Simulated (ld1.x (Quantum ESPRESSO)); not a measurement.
# Pseudopotential generation for Ho: TM, PBE

Do these settings give a usable potential? It is generated, then checked for transferability, scattering, ghosts and hardness.

The numbers are computed with ld1.x (Quantum ESPRESSO) 7.5 (PBE, scalar-relativistic, spin-unpolarised reference atom).

## (1) The design

Typed settings, in words:

| Item | Value |
| --- | --- |
| element | holmium (Ho, Z = 67) |
| type | norm-conserving Troullier–Martins (Kleinman–Bylander form) |
| frozen core | [Xe] |
| valence charge | 13 |
| reference configuration | 4f11 5d0 6s1.75 6p0 (charge +0.25) |
| partial waves | 6p (bound, empty): rc 4.20 bohr; 5d (bound, empty): rc 2.20 bohr; 4f (bound): rc 1.00 bohr; 6s (bound): rc 3.10 bohr |
| local potential | the s channel |
| core correction | a·sin(br)/r model core inside 0.90 bohr |

## (2) The generation run

Input file Ho.in:

```
 &input
   title='Ho', zed=67., rel=1, dft='PBE', iswitch=3,
   config='[Xe] 4f11 5d0 6s1.75 6p0',
   nld=4, rlderiv=4.55, eminld=-2.0, emaxld=5.0, deld=0.02
 /
 &inputp
   pseudotype=2, tm=.true., lloc=0,
   nlcc=.true., rcore=0.90,
   file_pseudopw='Ho.UPF', file_wfcaegen='ae.wfc', file_wfcncgen='nc.wfc', file_beta='beta', file_chi='chi'
 /
4
6P  2  1   0.00   0.00  4.20  4.20  0.0
5D  3  2   0.00   0.00  2.20  2.20  0.0
4F  4  3  11.00   0.00  1.00  1.00  0.0
6S  1  0   1.75   0.00  3.10  3.10  0.0
 &test
   configts(1)='4f11 5d0 6s1.75 6p0'
 /
```

Run with:

```sh
$ ld1.x < Ho.in > Ho.out
```

The output, Ho.out (without the banner and most projector matrices):

```text
     Program LD1 v.7.5
     --------------------------- All-electron run ----------------------------

     Ho
     scalar relativistic calculation

     atomic number is 67.00
     dft =PBE   lsd =0 sic =0 latt =0  beta=0.20 tr2=1.0E-14
     Exchange-correlation= PBE
                           (   1   4   3   4   0   0   0)
     mesh =1265 r(mesh) =  99.01857 a.u. xmin = -7.00 dx = 0.01250
     1 Ry =  13.60569312 eV, c = 137.03599908

     n l     nl                  e(Ry)          e(Ha)          e(eV)
     1 0     1S 1( 2.00)     -4079.3560     -2039.6780    -55502.4664
     2 0     2S 1( 2.00)      -682.4221      -341.2110     -9284.8252
     2 1     2P 1( 6.00)      -604.5235      -302.2618     -8224.9617
     3 0     3S 1( 2.00)      -152.5002       -76.2501     -2074.8712
     3 1     3P 1( 6.00)      -128.7001       -64.3501     -1751.0547
     4 0     4S 1( 2.00)       -30.2100       -15.1050      -411.0286
     4 1     4P 1( 6.00)       -22.3798       -11.1899      -304.4925
     3 2     3D 1(10.00)       -98.5250       -49.2625     -1340.5003
     5 0     5S 1( 2.00)        -3.8144        -1.9072       -51.8970
     5 1     5P 1( 6.00)        -2.0129        -1.0064       -27.3863
     4 2     4D 1(10.00)       -11.8080        -5.9040      -160.6565
     4 3     4F 1(11.00)        -0.3417        -0.1708        -4.6488
     5 2     5D 1( 0.00)        -0.1730        -0.0865        -2.3542
     6 0     6S 1( 1.75)        -0.3683        -0.1842        -5.0110
     6 1     6P 1( 0.00)        -0.1578        -0.0789        -2.1469

     final scf error:  1.7E-15 reached in  24 iterations

     Etot =  -25232.623332 Ry,  -12616.311666 Ha, -343307.329746 eV

     Ekin =   27292.001281 Ry,   13646.000640 Ha,  371326.594137 eV
     Encl =  -61832.974357 Ry,  -30916.487179 Ha, -841280.473987 eV
     Eh   =    9848.782383 Ry,    4924.391192 Ha,  133999.510743 eV
     Exc  =    -540.432639 Ry,    -270.216319 Ha,   -7352.960638 eV

     normalization and overlap integrals

     s(1S/1S) =  1.000000  <r> =   0.0207  <r2> =    0.0006  r(max) =   0.0132
     s(2S/2S) =  1.000000  <r> =   0.0881  <r2> =    0.0092  r(max) =   0.0749
     s(2P/2P) =  1.000000  <r> =   0.0781  <r2> =    0.0074  r(max) =   0.0605
     s(3S/3S) =  1.000000  <r> =   0.2298  <r2> =    0.0604  r(max) =   0.2113
     s(3P/3P) =  1.000000  <r> =   0.2289  <r2> =    0.0607  r(max) =   0.2086
     s(4S/4S) =  1.000000  <r> =   0.5188  <r2> =    0.3038  r(max) =   0.4821
     s(4P/4P) =  1.000000  <r> =   0.5501  <r2> =    0.3443  r(max) =   0.5068
     s(3D/3D) =  1.000000  <r> =   0.2079  <r2> =    0.0507  r(max) =   0.1687
     s(5S/5S) =  1.000000  <r> =   1.2768  <r2> =    1.8375  r(max) =   1.1420
     s(5P/5P) =  1.000000  <r> =   1.5208  <r2> =    2.6400  r(max) =   1.2941
     s(4D/4D) =  1.000000  <r> =   0.5964  <r2> =    0.4131  r(max) =   0.5261
     s(4F/4F) =  1.000001  <r> =   0.8546  <r2> =    1.0236  r(max) =   0.5261
     s(5D/5D) =  1.000000  <r> =   3.2807  <r2> =   13.6765  r(max) =   2.0809
     s(6S/6S) =  1.000000  <r> =   3.9526  <r2> =   17.7570  r(max) =   3.3461
     s(6P/6P) =  1.000000  <r> =   5.5107  <r2> =   34.7698  r(max) =   4.5736

     ------------------------ End of All-electron run ------------------------

     --------------------- Generating NC pseudopotential ---------------------

      Generating local pot.: lloc=0, matching radius rcloc =   3.1000

      Computing core charge for nlcc:

       r > 0.90 : true rho core
       r < 0.90 : rho core = a sin(br)/r    a=  21.34  b=   2.74

      Integrated core pseudo-charge :  15.73

      Wfc   6P  rcut= 4.243  Using Troullier-Martins method

      Wfc   5D  rcut= 2.215  Using Troullier-Martins method

      Wfc   4F  rcut= 0.995  Using Troullier-Martins method

     ------------------- End of pseudopotential generation -------------------

     [... the all-electron block is printed once more ...]


     Computing logarithmic derivative in   4.54522

       Warning: n=4, l=3 expected 0 nodes, found 1
       Setting wfc to zero for this iteration
       (This warning will only be printed once per wavefunction)

     Computing logarithmic derivative in   4.54522
     Computing the partial wave expansion
       no projector for channel:   0
     R is outside the sphere for l=    1 j= 0.00
     R is outside the sphere for l=    2 j= 0.00
     R is outside the sphere for l=    3 j= 0.00

     ---------------------- Testing the pseudopotential ----------------------

     Ho
     scalar relativistic calculation

     atomic number is 67.00   valence charge is 13.00
     dft =PBE   lsd =0 sic =0 latt =0  beta=0.20 tr2=1.0E-14
     mesh =1265 r(mesh) =  99.01857 xmin = -7.00 dx = 0.01250

     n l     nl             e AE (Ry)        e PS (Ry)    De AE-PS (Ry)
     4 3     4F   1(11.00)       -0.34168       -0.34161       -0.00007
     3 2     5D   1( 0.00)       -0.17303       -0.17303       -0.00000
     1 0     6S   1( 1.75)       -0.36830       -0.36830        0.00000
     2 1     6P   1( 0.00)       -0.15780       -0.15780       -0.00000

     eps = 3.9E-15  iter = 19

     Etot =  -25232.623332 Ry,  -12616.311666 Ha, -343307.329746 eV
     Etotps =  -170.415211 Ry,     -85.207605 Ha,   -2318.617060 eV

     Ekin =     403.921116 Ry,     201.960558 Ha,    5495.626756 eV
     Encl =    -236.591919 Ry,    -118.295959 Ha,   -3218.997045 eV
     Ehrt =     143.714053 Ry,      71.857026 Ha,    1955.329302 eV
     Ecxc =     -56.959583 Ry,     -28.479792 Ha,    -774.974609 eV
     (Ecc =     -25.468837 Ry,     -12.734418 Ha,    -346.521175 eV)
     Epseu=    -424.498878 Ry,    -212.249439 Ha,   -5775.601464 eV

     ---------------------- End of pseudopotential test ----------------------
```

Run time: 5.7 s. Hardware: 1 thread of Intel Xeon Platinum 8375C at 2.90GHz, shared host. This counts the later configuration tests of the new file too.

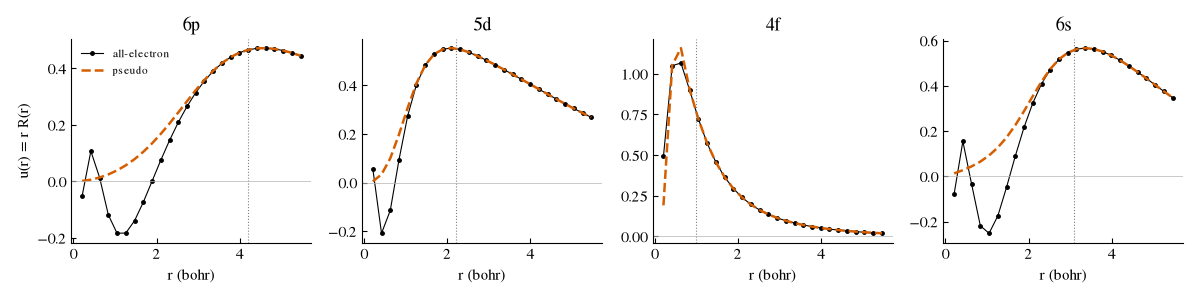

Bound waves of the atom and their pseudo partners (6p, 5d, 4f, 6s), with the matching radii dotted. The curves join 26 sampled radii, too few to resolve the innermost nodes.

[end of part 1 of 2]
